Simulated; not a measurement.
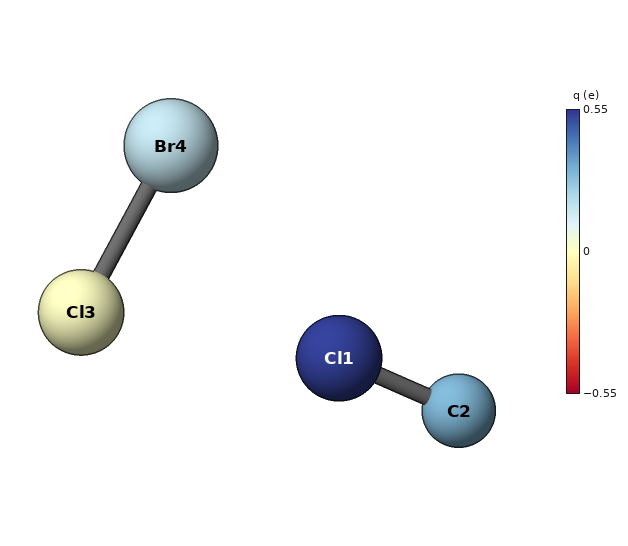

Atoms are coloured by their Mulliken charges. Charge +1, singlet. The computed structure is the end point of a PBE0-D4/def2-TZVP optimisation. No frequency run is at hand to confirm it as a minimum. Level of theory: RKS PBE0-D4/def2-TZVP.

**Which atom carries the highest charge (most positive or least negative)?**

Cl1 (0.53 e).

**And the lowest?**

Cl3 (0.01 e).

List the Mulliken charges.

```json
{"atom": "Cl1", "value (e)": "0.53"}
{"atom": "C2", "value (e)": "0.30"}
{"atom": "Cl3", "value (e)": "0.01"}
{"atom": "Br4", "value (e)": "0.17"}
```

Mulliken values depend strongly on the basis set and can even reverse the polarity of a bond.

Run time: the PBE0-D4/def2-TZVP run behind this (4 atoms in its input) took 44 s on 2 threads of Arm Neoverse V2. The host was shared, so the time is rough. The program was a development build.
